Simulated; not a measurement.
# SnPt (model cell, started as CsCl type): phonon inputs changed

Aim: a phonon run on SnPt (model cell, started as CsCl type) at the usual settings, then tests of other inputs against it.

Calculated with an electronic-structure code; DFT PBE, scalar-relativistic, plane waves, PAW.

The structure was built from a prototype and need not be the compound's stable phase.

## 1. Set-up

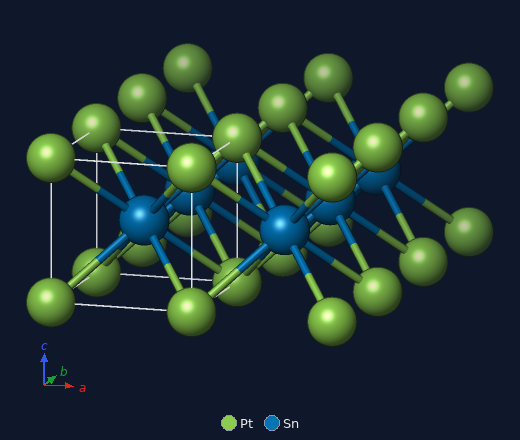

The starting structure, seen slightly off an axis (platinum green, tin blue). 2×3×1 cells are drawn. Some periodic images of atoms are drawn too.

Coordinates:

```cif
data_structure
_symmetry_space_group_name_H-M 'Pm-3m'
_symmetry_Int_Tables_number 221
_cell_length_a 3.3809
_cell_length_b 3.3809
_cell_length_c 3.3809
_cell_angle_alpha 90.000
_cell_angle_beta 90.000
_cell_angle_gamma 90.000
_cell_volume 38.64
loop_
_atom_site_label
_atom_site_type_symbol
_atom_site_symmetry_multiplicity
_atom_site_Wyckoff_symbol
_atom_site_fract_x
_atom_site_fract_y
_atom_site_fract_z
_atom_site_occupancy
Pt1 Pt 1 a 0.00000 0.00000 0.00000 1
Sn1 Sn 1 b 0.50000 0.50000 0.50000 1
```

## 2. The dispersion

The cell comes from relaxations at this level that are not shown. Stability and thermal properties need the whole zone. Linear response on a 4×4×4 q mesh gives force constants as far as a supercell of that size would.

File input.yaml:

```yaml
crystal:
  lattice:
    - [3.3808514485, 0.0, 0.0]
    - [0.0, 3.3808514485, 0.0]
    - [0.0, 0.0, 3.3808514485]
  atoms:
    - { symbol: Pt, position: [0.0, 0.0, 0.0] }
    - { symbol: Sn, position: [0.5, 0.5, 0.5] }
kpoints:
  mp_grid: { grid: [12, 12, 12] }
hamiltonian:
  xc: pbe
scf:
  occupations: { method: methfessel_paxton, width: 0.15 }
output:
  eigenvalues: true
phonons:
  method: dfpt
  qmesh: [4, 4, 4]
  temperatures: { t_max: 1000, t_step: 50 }
  qpath:
    path:
      - [[0.0, 0.0, 0.0], [0.0, 0.5, 0.0], [0.5, 0.5, 0.0], [0.0, 0.0, 0.0], [0.5, 0.5, 0.5], [0.0, 0.5, 0.0]]
      - [[0.5, 0.5, 0.5], [0.5, 0.5, 0.0]]
    npoints: 10
```

Started as:

```console
dft run input.yaml --threads 4 --pin off --max-ram 7168MiB --backend cpu --events-out ev --progress --plain --runs-dir out
```

Numbers of over 12 decimals in the logs are rounded to 6 here.

Output:

```text
Engine: dft, x86_64-unknown-linux-gnu
Pseudopotentials: kind: paw
Pseudopotential: Pt, paw, valence charge 18, recommended cutoff 420 eV (normal), Pt.paw
Pseudopotential: Sn, paw, valence charge 14, recommended cutoff 420 eV (normal), Sn.paw
Functional definition: PBE
  parameter kappa = 0.804
  parameter beta = 0.066725
  exchange = pbe_x(kappa = kappa, mu = beta*pi^2/3)
  correlation = pbe_c(beta = beta)
Crystal: 2 atoms, lattice volume = 38.644 Å³
Basis set: ecut = 420 eV, 739 PW (Γ), exchange–correlation on 48×48×48 points (8 copies of the dense FFT grid, shifted against one another)
Bands: 20, of which v1, the nominal top of the filled ones, is band 16 counted from 1 (15 counted from 0)
Symmetry: 48 space group operations
k-points: 84 of 1728
Non-local potential: Pt, projectors of the file, l = 0: 3, l = 1: 2, l = 2: 2, l = 3: 1
Non-local potential: Sn, projectors of the file, l = 0: 2, l = 1: 2, l = 2: 2, l = 3: 2
PAW form: soft (Blöchl's): semilocal exchange-correlation on the pseudo side does not see the compensation charge
PAW one-centre angular grid: Pt, 590 points (default); XC on 64 Gauss nodes
PAW one-centre angular grid: Sn, 590 points (default); XC on 64 Gauss nodes
Initial density: superposition of atomic densities (neutral atoms: chi_scale 0, normalization atom), corrected by the library's trained network
Initial wavefunctions: pseudopotential atomic-orbital guess
Functional: x = pbe(κ = 0.804, μ = 0.219515), c = pbe(β = 0.066725)
SCF iter   1: F=—  HF=-18547.646165 eV  |F-HF|=—  |Δ(HF+E_count)|=         —  Δρ=2.39e-3  dr2=1.93e-3  ethr=1.77e-3  ⟨swp⟩=5.2  Hψ=7314  notcnv=0
preconditioner: auto → Kerker (q_TF=auto, 2.644 Å⁻¹)  [metal: Δε(μ)=0.035 eV  Ē_g=15.954 eV  σ=0.150 eV  W_gap=0.19  n_scr=18 (ndim 8)  ℏωp=29.3 eV  f_vac=0.000  D(μ)=1.21/eV (n_scr^D=6)]
SCF iter   2: F=—  HF=-18547.645501 eV  |F-HF|=—  |Δ(HF+E_count)|=   6.63e-4  S|Δr|=    0.00e0  Δρ=1.41e-3  dr2=5.19e-4  ethr=6.03e-6  ⟨swp⟩=2.4  Hψ=3059  notcnv=0
SCF iter   3: F=—  HF=-18547.645527 eV  |F-HF|=—  |Δ(HF+E_count)|=   2.53e-5  S|Δr|=    0.00e0  Δρ=3.60e-4  dr2=6.22e-5  ethr=1.62e-6  ⟨swp⟩=2.5  Hψ=2377  notcnv=0
SCF iter   4: F=—  HF=-18547.645510 eV  |F-HF|=—  |Δ(HF+E_count)|=   1.65e-5  S|Δr|=    0.00e0  Δρ=9.77e-5  dr2=3.82e-6  ethr=1.94e-7  ⟨swp⟩=2.0  Hψ=1973  notcnv=0
SCF iter   5: F=—  HF=-18547.645508 eV  |F-HF|=—  |Δ(HF+E_count)|=   2.35e-6  S|Δr|=    0.00e0  Δρ=2.16e-5  dr2=1.30e-7  ethr=1.19e-8  ⟨swp⟩=2.2  Hψ=2595  notcnv=0
SCF iter   6: F=—  HF=-18547.645511 eV  |F-HF|=—  |Δ(HF+E_count)|=   3.05e-6  S|Δr|=    0.00e0  Δρ=5.24e-6  dr2=7.92e-9  ethr=4.07e-10  ⟨swp⟩=2.3  Hψ=2656  notcnv=0
SCF iter   7: F=—  HF=-18547.645511 eV  |F-HF|=—  |Δ(HF+E_count)|=   3.60e-9  S|Δr|=    0.00e0  Δρ=1.03e-6  dr2=4.98e-10  ethr=2.48e-11  ⟨swp⟩=2.0  Hψ=2633  notcnv=0
SCF iter   8: F=-18547.645511 eV  HF=-18547.645511 eV  |F-HF|=3.64e-12  |Δ(HF+E_count)|=  5.09e-11  S|Δr|=    0.00e0  Δρ=1.86e-7  dr2=7.57e-12  ethr=1.00e-12  ⟨swp⟩=4.8  Hψ=8762  notcnv=0
SCF 1 converged in 8 iterations: F = -18547.645511 eV  dr2 = 7.57e-12
  greatest PAW one-centre occupation: 1.000 electrons in one spin orbital (limit 2), on the Pt atom at site 0 (counted from 0), in its partial waves of l = 0
Initial density: read from a saved state, or passed on in memory by an earlier SCF of this step, an earlier step, the calling program or the single point that the run made first
iter 1 solved again at ethr=1.38e-8 eV; its pass at ethr=3.10e-3 eV (dr2=4.42e-6 eV) is discarded
SCF iter   1: F=—  HF=-18547.645508 eV  |F-HF|=—  |Δ(HF+E_count)|=         —  Δρ=6.37e-7  dr2=1.09e-10  ethr=1.38e-8  ⟨swp⟩=4.3  Hψ=12947  notcnv=0
eigensolver tolerance schedule: the retry pair's looser diagonalisation over-reported the residual by 40625.32 of it (diagonalisation noise at 0.22 of the residual, at the tolerance the schedule requests for it); recorded, not acted on — ethr = c·dr2/N_el stays at c = 1.0e-1
preconditioner: auto → Kerker (q_TF=auto, 2.644 Å⁻¹)  [metal: Δε(μ)=0.027 eV  Ē_g=15.937 eV  σ=0.150 eV  W_gap=0.15  n_scr=18 (ndim 8)  ℏωp=29.3 eV  f_vac=0.000  D(μ)=1.22/eV (n_scr^D=6)]
SCF iter   2: F=—  HF=-18547.645511 eV  |F-HF|=—  |Δ(HF+E_count)|=   2.57e-6  S|Δr|=    0.00e0  Δρ=4.20e-7  dr2=8.31e-11  ethr=1.00e-12  ⟨swp⟩=2.9  Hψ=3510  notcnv=0
SCF iter   3: F=—  HF=-18547.645511 eV  |F-HF|=—  |Δ(HF+E_count)|=  1.82e-11  S|Δr|=    0.00e0  Δρ=2.43e-7  dr2=2.62e-11  ethr=1.00e-12  ⟨swp⟩=1.0  Hψ=1680  notcnv=0
SCF iter   4: F=-18547.645511 eV  HF=-18547.645511 eV  |F-HF|=7.28e-12  |Δ(HF+E_count)|=  3.64e-12  S|Δr|=    0.00e0  Δρ=7.89e-8  dr2=2.33e-12  ethr=1.00e-12  ⟨swp⟩=1.5  Hψ=3876  notcnv=0
SCF 2 converged in 4 iterations: F = -18547.645511 eV  dr2 = 2.33e-12
phonons: the bands overlap, so this run is a metal and interpolates without the dipole-dipole term. If the crystal is really an insulator or semiconductor, its LO-TO splitting is missing
NSCF: frozen V_eff on 84 k-points
NSCF: frozen V_eff on 196 k-points
DFPT response loops at q = (0, 0, 0) (fractional): preconditioner auto → Kerker (q_TF=auto, 2.644 Å⁻¹) (partly filled bands, converged f_vac=0.000); β = 1.00, the filter's whole step (`scf.mixing.beta` (0.50) is not read by the response loops under this deck's `scf.mixing.preconditioner`; to damp them name `kerker` or `kerker_dos`, under which they read `scf.mixing.beta`, and type it under 1.00, their step now; both keys bind the ground state too); Broyden in place of MSR1
NSCF: frozen V_eff on 1176 k-points
DFPT response loops at q = (0, 0, 0.25) (fractional): mixed as the last ones told, above
NSCF: frozen V_eff on 686 k-points
DFPT response loops at q = (0, 0, -0.5) (fractional): mixed as the last ones told, above
NSCF: frozen V_eff on 2016 k-points
DFPT response loops at q = (0, 0.25, 0.25) (fractional): mixed as the last ones told, above
NSCF: frozen V_eff on 1176 k-points
DFPT response loops at q = (0, 0.25, -0.5) (fractional): mixed as the last ones told, above
NSCF: frozen V_eff on 686 k-points
DFPT response loops at q = (0, -0.5, -0.5) (fractional): mixed as the last ones told, above
NSCF: frozen V_eff on 1872 k-points
DFPT response loops at q = (0.25, 0.25, 0.25) (fractional): mixed as the last ones told, above
NSCF: frozen V_eff on 2016 k-points
DFPT response loops at q = (0.25, 0.25, -0.5) (fractional): mixed as the last ones told, above
NSCF: frozen V_eff on 1176 k-points
DFPT response loops at q = (0.25, -0.5, -0.5) (fractional): mixed as the last ones told, above
NSCF: frozen V_eff on 392 k-points
DFPT response loops at q = (-0.5, -0.5, -0.5) (fractional): mixed as the last ones told, above
SCF converged after 8 iterations
Stability not checked: this state was not tested for a lower state beside it, because cold or Methfessel-Paxton smearing, or corrected tetrahedra, fill the levels in a way that the test cannot read (fill_not_monotonic; see scf.lower_state_search)
Free energy (F): -18547.645511 eV
Harris-Foulkes:  -18547.645511 eV  (|F-HF|=3.64e-12)
Internal energy: -18547.644956 eV  (E = F + TS)
E sigma→0 (E₀):  -18547.645372 eV
Entropy (-TS):   -0.000555 eV (-0.277 meV/atom)
Fermi energy:    17.167225 eV
--- Per-component energies (eV) ---
  E_band       = -235.147886
  E_kinetic    = 826.792546
  E_local      = -2422.935059  (includes V_loc(G=0)·N_el)
  E_nonlocal   = 169.128330
  E_hartree    = 1119.269213
  E_xc         = -644.456895
  E_vxc        = -399.152324  (∫ρ·V_xc dr)
  E_paw        = -13592.731531  (= ΣΔE_a)
  E_vpaw       = -647.519872  (= ΣTr[D̂ρ^β])
  E_aug_tail   = 0.000195  (compensation charges beyond the density's cutoff)
  E_ewald      = -4002.711756
  E_smearing   = -0.000555  (= −TS)
  E_closure    = 0.000000  (closes the sum)
  Σ components = -18547.645511   (vs F -18547.645511, Δ=0.00e0)
--- Band table (eV; the first three rows and the last of 84) ---
  k-point 0: bands = [... 12 lower, 14.8225, 14.8225, 14.8225, 19.1417, 19.1417, 19.1417, 21.6444, 26.2671]
  k-point 1: bands = [... 12 lower, 14.7025, 14.7025, 14.8221, 18.2816, 19.3807, 19.3807, 22.3240, 26.1375]
  k-point 2: bands = [... 12 lower, 14.4162, 14.4162, 14.8210, 16.9463, 20.0244, 20.0244, 23.1403, 25.7992]
  k-point 83: bands = [... 12 lower, 13.2510, 15.6629, 15.6629, 19.3232, 19.3232, 19.3232, 19.3275, 20.6425]
--- Phonons (Γ-DFPT): 2 representative perturbations + reference (Σ response iterations 6) ---
  ASR residual: 1.647e-4 → 0.000e0 eV/Å²; symmetrization residual: 3.937e-5 eV/Å²
  ASR residual per site (eV/Å²): 6.16e-5 1.65e-4
  Γ frequencies (cm⁻¹): 0.00 0.00 0.00 72.75 72.75 72.75
--- Phonons (arbitrary-q DFPT): 10 irreducible q on the 4×4×4 mesh ---
  q = [0.0000, 0.0000, 0.0000] (star 1, of the zone-centre solve; hermiticity 5.48e-5, symmetrization 3.67e-12): -0.00 0.00 0.00 72.75 72.75 72.75
  q = [0.0000, 0.0000, 0.2500] (star 6, 4 solved perturbations in 1848 linear systems a pass and spin channel, the states on 588 of 1728 k-point pairs; hermiticity 1.24e-5, symmetrization 6.32e-13): 20.33 20.33 39.01 76.68 76.68 116.54
  q = [0.0000, 0.0000, -0.5000] (star 3, 4 solved perturbations in 1078 linear systems a pass and spin channel, the states on 343 of 1728 k-point pairs; hermiticity 7.00e-9, symmetrization 3.07e-10): 39.25 44.71 44.71 71.26 71.26 155.95
  q = [0.0000, 0.2500, 0.2500] (star 12, 4 solved perturbations in 3108 linear systems a pass and spin channel, the states on 1008 of 1728 k-point pairs; hermiticity 1.39e-5, symmetrization 1.53e-13): 11.19 26.31 40.42 69.69 106.64 121.33
  q = [0.0000, 0.2500, -0.5000] (star 12, 6 solved perturbations on 588 of 1728 k-point pairs; hermiticity 6.80e-6, symmetrization 5.51e-9): -32.67 37.45 43.53 63.01 110.25 143.93
  q = [0.0000, -0.5000, -0.5000] (star 3, 4 solved perturbations in 1078 linear systems a pass and spin channel, the states on 343 of 1728 k-point pairs; hermiticity 7.22e-6, symmetrization 2.06e-10): -44.95 -44.95 -12.26 53.40 131.64 131.64
  q = [0.2500, 0.2500, 0.2500] (star 8, 2 solved perturbations on 936 of 1728 k-point pairs; hermiticity 4.36e-6, symmetrization 1.52e-12): 12.88 31.11 31.11 109.77 109.77 118.83
  q = [0.2500, 0.2500, -0.5000] (star 12, 4 solved perturbations in 3108 linear systems a pass and spin channel, the states on 1008 of 1728 k-point pairs; hermiticity 8.54e-7, symmetrization 1.89e-9): -38.29 16.51 53.24 102.57 108.20 135.23
  q = [0.2500, -0.5000, -0.5000] (star 6, 4 solved perturbations in 1848 linear systems a pass and spin channel, the states on 588 of 1728 k-point pairs; hermiticity 3.06e-6, symmetrization 1.42e-9): 23.47 23.47 45.14 96.20 131.51 131.51
  q = [-0.5000, -0.5000, -0.5000] (star 1, 2 solved perturbations on 196 of 1728 k-point pairs; hermiticity 4.93e-11, symmetrization 2.46e-11): 59.26 59.26 59.26 121.46 121.46 121.46
  sum rule: each row above includes the acoustic sum rule's correction from the zone centre's row sums; it moved no ω² by more than (0.61 cm⁻¹)²
  mesh force constants: q→R imaginary residual 3.01e-18; ASR residual 1.647e-4 → 0.000e0 eV/Å²; symmetrization residual 2.665e-15 eV/Å²
  interpolated dispersion: 62 rows × 6 modes
  density of states and harmonic sums: on the 20×20×20 q-mesh, interpolated from the force constants of a 4×4×4 supercell (no non-analytic term)
  largest difference from the sums on the solved wave vectors: F 5.33e-2 eV, S 6.94e-5 and C_V 1.61e-5 eV/K
  zero-point energy: 0.024332 eV/cell   skipped modes (ω ≤ 0): 205, of them read as no rigid motion or as one in doubt: 202 (7.494e-1 modes/cell left out, lowest -44.95 cm⁻¹)   left out of the sums: 1.25e-1 of the cell's modes: C_V's classical limit lies that fraction below 3 k_B per atom; for a crystal, a wire or a layer, F and S can be off by more, and a phonons.interpolated_qmesh denser along its periods is the remedy for the sampling
```

Elapsed: 7.3 min, on 4 threads of Intel Xeon Platinum 8259CL at 2.50GHz (Skylake/Cascade Lake), shared host; peak memory 2.1 GiB; 20 min of CPU time.

Numbers from this step:

| Quantity | Value |
| --- | --- |
| volume per atom | 19.32 Å³ |
| gap on the k-mesh | 0 eV |
| sum-rule residual before enforcement | 1.65e-4 eV/Å² |
| lowest frequency on the path | -44.95 cm⁻¹ |
| point group | m-3m |
| highest frequency on the path or at a solved wavevector | 156 cm⁻¹ |
| highest optical mode at the zone centre (no LO-TO term) | 72.75 cm⁻¹ |
| lowest optical zone-centre mode | 72.75 cm⁻¹ |
| lowest mode on the q mesh (acoustic modes at Γ apart) | -44.95 cm⁻¹ |

Frequencies (cm⁻¹) solved at each irreducible wavevector; negative means imaginary. Frequencies by wavevector, by row:

```
q in reciprocal lattice units  star  mode 1  mode 2  mode 3  mode 4  mode 5  mode 6
                        0 0 0     1       0       0       0    72.8    72.8    72.8
                     0 0 0.25     6    20.3    20.3      39    76.7    76.7   116.5
                     0 0 -0.5     3    39.2    44.7    44.7    71.3    71.3   155.9
                  0 0.25 0.25    12    11.2    26.3    40.4    69.7   106.6   121.3
                  0 0.25 -0.5    12   -32.7    37.5    43.5      63   110.2   143.9
                  0 -0.5 -0.5     3     -45     -45   -12.3    53.4   131.6   131.6
               0.25 0.25 0.25     8    12.9    31.1    31.1   109.8   109.8   118.8
               0.25 0.25 -0.5    12   -38.3    16.5    53.2   102.6   108.2   135.2
               0.25 -0.5 -0.5     6    23.5    23.5    45.1    96.2   131.5   131.5
               -0.5 -0.5 -0.5     1    59.3    59.3    59.3   121.5   121.5   121.5
```

Symmetry leaves 10 wavevectors to solve. The lowest mode among them, the acoustic zeros apart, lies at q = (0, -0.5, -0.5) and is imaginary, 45.0i cm⁻¹, so the energy falls along it.

(Continued in part 2 of 2.)

[Logs are printed without paths, hosts, clocks, repeated set-up lines and the standing remarks that a program may print on its own settings, such as how far it seeks lower states.]

[Hosts, paths, dates, database ids (printed as entryN), source tags and the programs' standing remarks are cut or masked in the printed files.]
